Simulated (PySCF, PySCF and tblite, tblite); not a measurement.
**C₅H₁₁N: conformers and averaged spectra**

Aim: find the conformers of C₅H₁₁N (`C1CCNCC1`), weigh them, and average their properties.

Programs: PySCF 2.14.0 with density-fitted response routines of our own, and tblite 0.8.0. All values are computed, except where a source is named. Atoms count from 0 throughout.

### Step 1. The molecule as given

17 atoms, charge 0, multiplicity 1; geometry from: MMFF94s geometry.

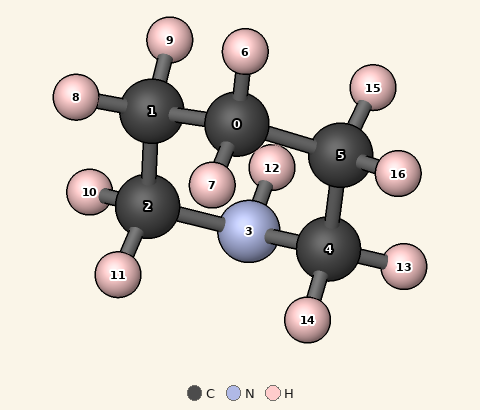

The starting geometry (carbon dark grey, nitrogen light blue, hydrogen pink), atoms numbered.

### Step 2. GFN2-xTB relaxation, conformer 1

The job: settings as JSON, then the geometry in Å.

```
{"job": {"xc": "GFN2-xTB", "basis": "xTB", "kind": "relax"}, "charge": 0, "multiplicity": 1}
C      0.292000    -1.314600    -0.083300
C     -1.133300    -0.796700     0.180700
C     -1.327400     0.588000    -0.398800
N     -0.334800     1.552200     0.071900
C      1.018800     1.090500    -0.241500
C      1.316800    -0.281300     0.347100
H      0.450800    -2.254500     0.440700
H      0.402500    -1.510700    -1.150100
H     -1.856800    -1.500900    -0.230000
H     -1.306200    -0.771200     1.278000
H     -2.335300     0.956300    -0.130800
H     -1.312700     0.544100    -1.496000
H     -0.422000     1.625800     1.104400
H      1.744000     1.822400     0.132800
H      1.145300     1.078000    -1.335900
H      1.329600    -0.209300     1.457000
H      2.321600    -0.605900     0.043900
```

Command:

```
OMP_NUM_THREADS=1 python ens_run.py task.json out
```

This one command runs the whole study; its stages follow in the order run.

What it wrote:

```text
step      E/eV     max force
  0    -523.59358    1.002
  1    -523.62811    0.284
  2    -523.63448    0.247
  3    -523.64432    0.151
  4    -523.64720    0.138
  5    -523.64899    0.118
  6    -523.65026    0.085
  7    -523.65144    0.075
  8    -523.65212    0.064
  9    -523.65266    0.067
 10    -523.65329    0.068
 11    -523.65412    0.080
 12    -523.65496    0.072
 13    -523.65558    0.051
 14    -523.65599    0.039
 15    -523.65599    0.039
 16    -523.65615    0.036
 17    -523.65647    0.034
 18    -523.65658    0.031
 19    -523.65677    0.030
 20    -523.65693    0.027
 21    -523.65710    0.029
 22    -523.65723    0.031
 23    -523.65736    0.031
 24    -523.65754    0.036
 25    -523.65777    0.037
 26    -523.65797    0.029
 27    -523.65811    0.023
 28    -523.65821    0.026
 29    -523.65830    0.026
 30    -523.65837    0.020
 31    -523.65841    0.021
 32    -523.65845    0.018
 33    -523.65850    0.020
 34    -523.65853    0.019
 35    -523.65856    0.014
 36    -523.65857    0.010
 37    -523.65859    0.010
 38    -523.65861    0.011
 39    -523.65862    0.008
 40    -523.65863    0.005
 41    -523.65863    0.004
```

Hardware: 1 thread of AMD EPYC 9R45, shared host.

The energy fell by 0.065 eV, and the atoms moved 0.05 Å (root mean square).

GFN2-xTB relaxation, conformer 2:

The job: settings as JSON, then the geometry in Å.

```
{"job": {"xc": "GFN2-xTB", "basis": "xTB", "kind": "relax"}, "charge": 0, "multiplicity": 1}
C     -0.050300     1.340700    -0.349600
C     -1.296400     0.606200     0.148800
C     -1.154900    -0.907100    -0.064000
N      0.056200    -1.427300     0.530800
C      1.249400    -0.782600     0.008700
C      1.206800     0.728200     0.227100
H     -0.024300     1.292700    -1.447600
H     -0.114200     2.408500    -0.075700
H     -1.418000     0.799700     1.230500
H     -2.190100     0.977900    -0.345400
H     -1.182800    -1.130300    -1.142500
H     -2.032600    -1.410600     0.379600
H      0.107900    -2.435600     0.369900
H      1.353900    -1.000800    -1.071600
H      2.131900    -1.187300     0.498400
H      2.088000     1.197500    -0.216000
H      1.262400     0.942500     1.308900
```

What it wrote:

```text
step      E/eV     max force
  0    -523.52685    0.771
  1    -523.55227    0.319
  2    -523.55884    0.195
  3    -523.57013    0.260
  4    -523.57435    0.269
  5    -523.57912    0.164
  6    -523.58102    0.138
  7    -523.58253    0.115
  8    -523.58403    0.127
  9    -523.58605    0.155
 10    -523.58817    0.129
 11    -523.59011    0.104
 12    -523.59157    0.089
 13    -523.59258    0.097
 14    -523.59331    0.075
 15    -523.59390    0.054
 16    -523.59439    0.046
 17    -523.59480    0.059
 18    -523.59514    0.052
 19    -523.59541    0.037
 20    -523.59541    0.037
 21    -523.59552    0.028
 22    -523.59570    0.023
 23    -523.59574    0.021
 24    -523.59585    0.015
 25    -523.59589    0.017
 26    -523.59594    0.017
 27    -523.59598    0.013
 28    -523.59601    0.017
 29    -523.59603    0.012
 30    -523.59604    0.010
 31    -523.59606    0.009
 32    -523.59606    0.009
 33    -523.59607    0.008
 34    -523.59608    0.007
 35    -523.59608    0.006
 36    -523.59609    0.008
 37    -523.59610    0.008
 38    -523.59611    0.008
 39    -523.59612    0.008
 40    -523.59613    0.006
 41    -523.59613    0.006
 42    -523.59614    0.004
 43    -523.59614    0.004
 44    -523.59614    0.002
```

Hardware: 1 thread of AMD EPYC 9R45, shared host.

The energy fell by 0.069 eV, and the atoms moved 0.06 Å (root mean square).

### Step 3. DFT optimisation, start 1: PBE0-D3(BJ)/def2-SVP

The job: settings as JSON, then the geometry in Å.

```
{"job": {"kind": "geom", "xc": "PBE0", "basis": "def2-SVP", "d3": "d3bj", "grid": 1, "maxiter": 40}, "charge": 0, "multiplicity": 1}
C      0.286677    -1.310044    -0.109371
C     -1.122173    -0.813680     0.210857
C     -1.326678     0.582198    -0.390201
N     -0.333247     1.543039     0.053085
C      1.012271     1.081611    -0.235499
C      1.319146    -0.292337     0.372492
H      0.462436    -2.279404     0.362752
H      0.385774    -1.439072    -1.190032
H     -1.868627    -1.503159    -0.186876
H     -1.252991    -0.762316     1.295465
H     -2.315654     0.968884    -0.131666
H     -1.257726     0.522586    -1.481076
H     -0.429702     1.684499     1.055600
H      1.717206     1.830139     0.134957
H      1.111507     1.028305    -1.324367
H      1.279674    -0.221515     1.463179
H      2.325109    -0.607703     0.090791
```

What it wrote:

```text
step      E/eV     max force
  0     -6841.87370   0.7684
  1     -6841.91452   0.1883
  2     -6841.91615   0.0127
```

Wall time 14 s (1 thread of AMD EPYC 9R45, shared host); peak memory 0.56 GiB.

The energy fell by 0.042 eV, and the atoms moved 0.03 Å (root mean square).

### Step 4. DFT optimisation, start 2: PBE0-D3(BJ)/def2-SVP

The job: settings as JSON, then the geometry in Å.

```
{"job": {"kind": "geom", "xc": "PBE0", "basis": "def2-SVP", "d3": "d3bj", "grid": 1, "maxiter": 40}, "charge": 0, "multiplicity": 1}
C     -0.057173     1.330653    -0.371192
C     -1.282861     0.603447     0.173234
C     -1.153522    -0.895247    -0.087076
N      0.053740    -1.384112     0.552501
C      1.240596    -0.773491    -0.016763
C      1.201952     0.729832     0.246182
H     -0.019482     1.217969    -1.457981
H     -0.117924     2.396929    -0.145320
H     -1.351660     0.765596     1.249687
H     -2.193390     0.982098    -0.294360
H     -1.147198    -1.072023    -1.179364
H     -2.008052    -1.426704     0.339339
H      0.107508    -2.394639     0.472118
H      1.316130    -0.946678    -1.107046
H      2.118284    -1.216792     0.460406
H      2.095158     1.200222    -0.168610
H      1.190896     0.894970     1.324335
```

What it wrote:

```text
step      E/eV     max force
  0     -6841.90678   0.7011
  1     -6841.94115   0.1604
  2     -6841.94273   0.0226
```

Wall time 13 s (1 thread of AMD EPYC 9R45, shared host); peak memory 0.56 GiB.

Gain 0.036 eV; displacement 0.03 Å root mean square.

### Step 5. Shieldings, conformer 1: PBE0/pcSseg-1

The job: settings as JSON, then the geometry in Å.

```
{"job": {"xc": "PBE0", "basis": "pcSseg-1", "kind": "nmr", "pop": true}, "charge": 0, "multiplicity": 1}
C      0.286651    -1.313668    -0.097056
C     -1.126178    -0.817897     0.198195
C     -1.335377     0.583342    -0.376975
N     -0.333070     1.546438     0.038091
C      1.018017     1.085910    -0.221386
C      1.325999    -0.294226     0.360490
H      0.464518    -2.293493     0.375379
H      0.392319    -1.470925    -1.186493
H     -1.879877    -1.515459    -0.204672
H     -1.282618    -0.784305     1.292416
H     -2.333191     0.970489    -0.113619
H     -1.309586     0.525036    -1.481609
H     -0.440768     1.743831     1.031528
H      1.730225     1.838274     0.154889
H      1.157715     1.051818    -1.318481
H      1.315723    -0.229185     1.464407
H      2.342501    -0.613949     0.074986
```

What it wrote:

```text
coarse grid: 13312 points
cycle   1  E = -251.4917930481  dE =  5.909e-01  |g| = 3.875e-01  |ddm| = 3.479e+00
cycle   2  E = -251.4829363507  dE =  8.857e-03  |g| = 4.494e-01  |ddm| = 8.305e-01
cycle   3  E = -251.5324535811  dE = -4.952e-02  |g| = 5.131e-02  |ddm| = 4.546e-01
cycle   4  E = -251.5329482779  dE = -4.947e-04  |g| = 1.134e-02  |ddm| = 5.135e-02
cycle   5  E = -251.5329658143  dE = -1.754e-05  |g| = 7.326e-03  |ddm| = 1.685e-02
cycle   6  E = -251.5329774543  dE = -1.164e-05  |g| = 6.471e-04  |ddm| = 6.379e-03
cycle   7  E = -251.5329775394  dE = -8.510e-08  |g| = 2.372e-04  |ddm| = 6.753e-04
final grid: 126128 points
cycle   8  E = -251.5680132409  dE = -3.415e-05  |g| = 8.445e-03  |ddm| = 2.539e-02
cycle   9  E = -251.5680027544  dE =  1.049e-05  |g| = 1.079e-02  |ddm| = 1.697e-02
cycle  10  E = -251.5680316160  dE = -2.886e-05  |g| = 4.187e-04  |ddm| = 9.495e-03
cycle  11  E = -251.5680316507  dE = -3.469e-08  |g| = 1.213e-04  |ddm| = 4.567e-04
cycle  12  E = -251.5680316529  dE = -2.192e-09  |g| = 6.510e-05  |ddm| = 1.418e-04
cycle  13  E = -251.5680316537  dE = -8.603e-10  |g| = 3.984e-06  |ddm| = 5.668e-05
converged SCF energy = -251.5680316537

GIAO shielding tensors (ppm)
atom      isotropic    diamagn.    paramagn.     s11        s22        s33       span
  0 C      156.941     246.319     -89.378    151.581    157.362    161.880     10.299
  1 C      153.465     247.902     -94.437    140.862    155.248    164.284     23.422
  2 C      135.264     243.770    -108.506    120.595    131.252    153.944     33.349
  3 N      211.147     319.543    -108.396    185.620    191.168    256.652     71.032
  4 C      135.255     243.773    -108.518    120.590    131.228    153.947     33.357
  5 C      153.464     247.898     -94.434    140.864    155.248    164.281     23.417
  6 H       29.579      29.629      -0.050     24.963     27.346     36.429     11.466
  7 H       29.908      30.470      -0.561     26.577     28.002     35.147      8.569
  8 H       29.975      29.753       0.222     26.047     27.464     36.413     10.366
  9 H       30.241      30.806      -0.565     26.912     28.389     35.422      8.511
 10 H       28.424      28.689      -0.266     23.469     27.283     34.519     11.051
 11 H       28.782      29.392      -0.610     24.209     28.022     34.116      9.907
 12 H       31.492      32.864      -1.372     24.482     30.146     39.848     15.366
 13 H       28.424      28.691      -0.267     23.472     27.282     34.519     11.047
 14 H       28.783      29.393      -0.611     24.212     28.020     34.116      9.903
 15 H       30.240      30.806      -0.565     26.911     28.388     35.421      8.510
 16 H       29.974      29.752       0.222     26.044     27.463     36.413     10.369
```

Wall time 14 s (1 thread of AMD EPYC 9R45, shared host); peak memory 0.91 GiB.

Key values: HOMO -6.16 eV, LUMO 1.40 eV; dipole 1.15 D.

The fields below are evaluated on a grid from the run's orbitals.

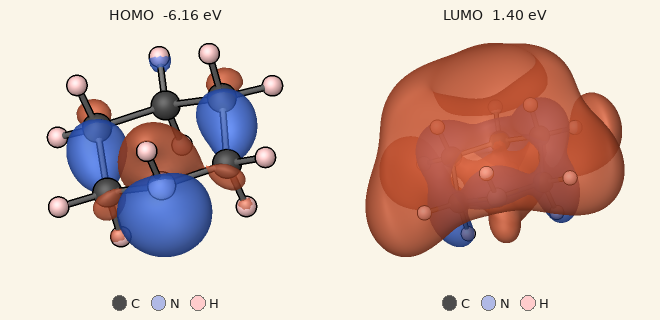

Frontier orbitals at PBE0/pcSseg-1; each surface holds 70 % of the orbital's density, blue and red mark the sign.

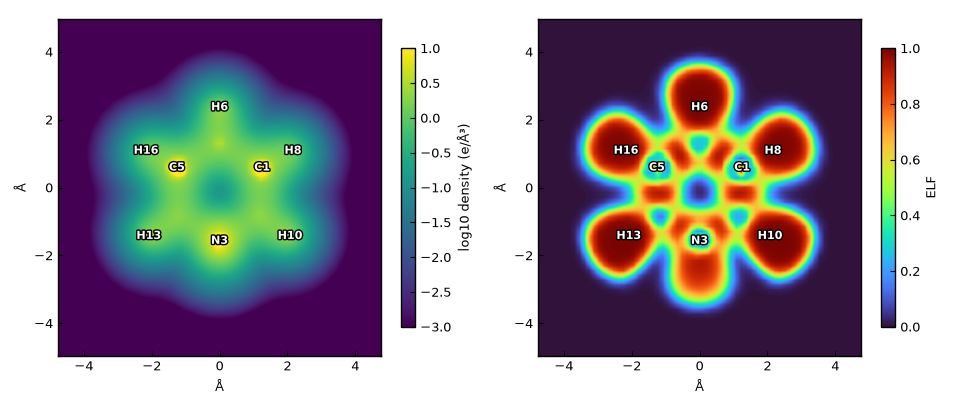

Density (left) and ELF (right) in a plane through or near 8 of the atoms.

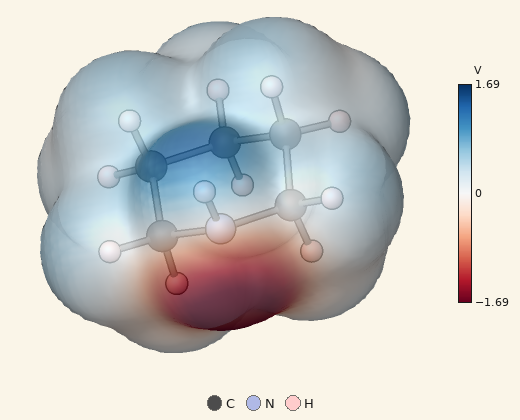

The potential that a unit positive charge feels on the 0.002 e/bohr³ surface, from -1.69 V near N3 to 1.14 V near H12.

### Step 6. Single-point energy, conformer 1: PBE0/def2-TZVP

Changed since step 5:

```diff
@@ -1,2 +1,2 @@
-{"job": {"xc": "PBE0", "basis": "pcSseg-1", "kind": "nmr", "pop": true}, "charge": 0, "multiplicity": 1}
+{"job": {"xc": "PBE0", "basis": "def2-TZVP", "kind": "sp"}, "charge": 0, "multiplicity": 1}
 C      0.286651    -1.313668    -0.097056
```

What it wrote:

```text
coarse grid: 13312 points
cycle   1  E = -251.6590059389  dE =  5.785e-01  |g| = 4.108e-01  |ddm| = 2.808e+00
cycle   2  E = -251.6426027561  dE =  1.640e-02  |g| = 5.013e-01  |ddm| = 1.255e+00
cycle   3  E = -251.7038885327  dE = -6.129e-02  |g| = 5.766e-02  |ddm| = 7.944e-01
cycle   4  E = -251.7045295571  dE = -6.410e-04  |g| = 1.663e-02  |ddm| = 7.447e-02
cycle   5  E = -251.7045761817  dE = -4.662e-05  |g| = 8.549e-03  |ddm| = 2.522e-02
cycle   6  E = -251.7045919988  dE = -1.582e-05  |g| = 8.787e-04  |ddm| = 7.972e-03
cycle   7  E = -251.7045921480  dE = -1.493e-07  |g| = 3.685e-04  |ddm| = 9.402e-04
final grid: 126128 points
cycle   8  E = -251.6895128240  dE = -8.233e-05  |g| = 8.360e-03  |ddm| = 9.693e-02
cycle   9  E = -251.6895021117  dE =  1.071e-05  |g| = 1.064e-02  |ddm| = 2.100e-02
cycle  10  E = -251.6895299345  dE = -2.782e-05  |g| = 6.918e-04  |ddm| = 1.274e-02
cycle  11  E = -251.6895300330  dE = -9.845e-08  |g| = 1.883e-04  |ddm| = 8.247e-04
cycle  12  E = -251.6895300382  dE = -5.242e-09  |g| = 1.079e-04  |ddm| = 2.635e-04
cycle  13  E = -251.6895300406  dE = -2.404e-09  |g| = 6.065e-06  |ddm| = 1.162e-04
cycle  14  E = -251.6895300406  dE = -8.640e-12  |g| = 2.085e-06  |ddm| = 1.092e-05
converged SCF energy = -251.6895300406
```

Wall time 10 s (1 thread of AMD EPYC 9R45, shared host); peak memory 0.92 GiB.

Key values: HOMO -6.17 eV, LUMO 1.12 eV; dipole 1.13 D.

### Step 7. Shieldings, conformer 2: PBE0/pcSseg-1

The job: settings as JSON, then the geometry in Å.

```
{"job": {"xc": "PBE0", "basis": "pcSseg-1", "kind": "nmr", "pop": false}, "charge": 0, "multiplicity": 1}
C     -0.057827     1.334604    -0.350690
C     -1.292232     0.598051     0.160100
C     -1.159972    -0.900052    -0.078343
N      0.054674    -1.389892     0.538504
C      1.246991    -0.777471    -0.008201
C      1.212606     0.725496     0.233953
H     -0.021322     1.257042    -1.453017
H     -0.119460     2.409716    -0.115924
H     -1.401136     0.770308     1.244407
H     -2.205285     0.978995    -0.325582
H     -1.186570    -1.086339    -1.178750
H     -2.022136    -1.431966     0.355220
H      0.108037    -2.401896     0.472772
H      1.355992    -0.956271    -1.104770
H      2.132023    -1.220881     0.475898
H      2.109421     1.198626    -0.197913
H      1.239198     0.903961     1.322427
```

What it wrote:

```text
coarse grid: 13312 points
cycle   1  E = -251.4917206723  dE =  6.106e-01  |g| = 3.958e-01  |ddm| = 3.505e+00
cycle   2  E = -251.4739185522  dE =  1.780e-02  |g| = 4.961e-01  |ddm| = 8.657e-01
cycle   3  E = -251.5338252037  dE = -5.991e-02  |g| = 4.545e-02  |ddm| = 4.939e-01
cycle   4  E = -251.5341792398  dE = -3.540e-04  |g| = 1.560e-02  |ddm| = 4.695e-02
cycle   5  E = -251.5342217048  dE = -4.246e-05  |g| = 7.350e-03  |ddm| = 1.949e-02
cycle   6  E = -251.5342330785  dE = -1.137e-05  |g| = 6.374e-04  |ddm| = 6.406e-03
cycle   7  E = -251.5342331660  dE = -8.753e-08  |g| = 2.425e-04  |ddm| = 8.984e-04
final grid: 126128 points
cycle   8  E = -251.5691528186  dE = -3.874e-05  |g| = 8.061e-03  |ddm| = 3.036e-02
cycle   9  E = -251.5691422346  dE =  1.058e-05  |g| = 1.054e-02  |ddm| = 1.676e-02
cycle  10  E = -251.5691695079  dE = -2.727e-05  |g| = 5.773e-04  |ddm| = 9.363e-03
cycle  11  E = -251.5691695695  dE = -6.162e-08  |g| = 2.111e-04  |ddm| = 6.594e-04
cycle  12  E = -251.5691695777  dE = -8.237e-09  |g| = 5.892e-05  |ddm| = 2.027e-04
cycle  13  E = -251.5691695785  dE = -7.340e-10  |g| = 4.130e-06  |ddm| = 6.150e-05
converged SCF energy = -251.5691695785

GIAO shielding tensors (ppm)
atom      isotropic    diamagn.    paramagn.     s11        s22        s33       span
  0 C      156.698     246.139     -89.441    151.107    157.147    161.839     10.731
  1 C      155.663     245.640     -89.976    147.966    157.170    161.854     13.887
  2 C      135.032     244.957    -109.925    115.926    135.268    153.903     37.978
  3 N      208.476     318.082    -109.606    186.810    195.818    242.799     55.989
  4 C      135.027     244.966    -109.939    115.928    135.288    153.864     37.937
  5 C      155.650     245.640     -89.990    147.922    157.162    161.865     13.943
  6 H       30.219      30.267      -0.048     26.844     28.184     35.629      8.786
  7 H       29.686      29.223       0.462     25.155     27.350     36.552     11.396
  8 H       29.816      29.600       0.216     26.197     27.665     35.587      9.390
  9 H       29.989      29.178       0.812     25.612     27.577     36.779     11.167
 10 H       28.829      29.833      -1.004     24.189     27.835     34.463     10.274
 11 H       28.426      28.757      -0.331     24.165     26.747     34.365     10.199
 12 H       30.865      31.314      -0.449     21.899     29.332     41.364     19.465
 13 H       28.830      29.836      -1.005     24.194     27.835     34.463     10.269
 14 H       28.425      28.760      -0.335     24.164     26.748     34.365     10.201
 15 H       29.989      29.179       0.810     25.612     27.577     36.780     11.168
 16 H       29.816      29.601       0.215     26.202     27.662     35.584      9.383
```

Wall time 9.3 s (1 thread of AMD EPYC 9R45, shared host); peak memory 0.85 GiB.

Key values: HOMO -6.30 eV, LUMO 1.44 eV; dipole 0.84 D.

### Step 8. Single-point energy, conformer 2: PBE0/def2-TZVP

Changed since step 7:

```diff
@@ -1,2 +1,2 @@
-{"job": {"xc": "PBE0", "basis": "pcSseg-1", "kind": "nmr", "pop": false}, "charge": 0, "multiplicity": 1}
+{"job": {"xc": "PBE0", "basis": "def2-TZVP", "kind": "sp"}, "charge": 0, "multiplicity": 1}
 C     -0.057827     1.334604    -0.350690
```

What it wrote:

```text
coarse grid: 13312 points
cycle   1  E = -251.6591269568  dE =  5.984e-01  |g| = 4.205e-01  |ddm| = 2.813e+00
cycle   2  E = -251.6312226194  dE =  2.790e-02  |g| = 5.544e-01  |ddm| = 1.096e+00
cycle   3  E = -251.7057548830  dE = -7.453e-02  |g| = 5.216e-02  |ddm| = 6.769e-01
cycle   4  E = -251.7062193987  dE = -4.645e-04  |g| = 2.177e-02  |ddm| = 6.104e-02
cycle   5  E = -251.7063085632  dE = -8.916e-05  |g| = 8.612e-03  |ddm| = 2.863e-02
cycle   6  E = -251.7063241256  dE = -1.556e-05  |g| = 8.312e-04  |ddm| = 7.482e-03
cycle   7  E = -251.7063242684  dE = -1.427e-07  |g| = 3.644e-04  |ddm| = 1.048e-03
final grid: 126128 points
cycle   8  E = -251.6907210810  dE = -8.609e-05  |g| = 8.210e-03  |ddm| = 9.329e-02
cycle   9  E = -251.6907096031  dE =  1.148e-05  |g| = 1.070e-02  |ddm| = 2.019e-02
cycle  10  E = -251.6907374548  dE = -2.785e-05  |g| = 8.564e-04  |ddm| = 1.066e-02
cycle  11  E = -251.6907375978  dE = -1.429e-07  |g| = 2.750e-04  |ddm| = 1.093e-03
cycle  12  E = -251.6907376109  dE = -1.313e-08  |g| = 1.054e-04  |ddm| = 3.234e-04
cycle  13  E = -251.6907376132  dE = -2.354e-09  |g| = 6.467e-06  |ddm| = 1.139e-04
cycle  14  E = -251.6907376133  dE = -1.035e-11  |g| = 2.432e-06  |ddm| = 1.656e-05
converged SCF energy = -251.6907376133
```

Run time: 10 s. Hardware: 1 thread of AMD EPYC 9R45, shared host; peak memory 0.9 GiB.

This run: HOMO -6.33 eV, LUMO 1.13 eV; dipole 0.78 D.

(Continued in part 2 of 4.)
